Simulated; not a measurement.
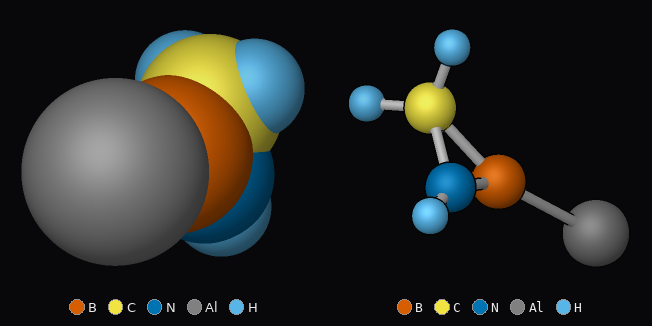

Source: calculation with the program.

Both panels show the same species.

Which formula does it have?

Answer. CH3AlBN, 7 atoms: 1 carbon, 3 hydrogen, 1 aluminium, 1 boron and 1 nitrogen.

How many atoms are distinct by symmetry?

Answer. 6: 1 B, 1 C, 1 N, 1 Al, 2 H, 1 H.

Which point group does it belong to?

Answer. Cs.

Cost: the PBE0-D4/def2-TZVP run behind this (7 atoms in its input) took 24 s of wall time on 2 threads of Arm Neoverse V2. The host was shared with other jobs. The program was a development build.
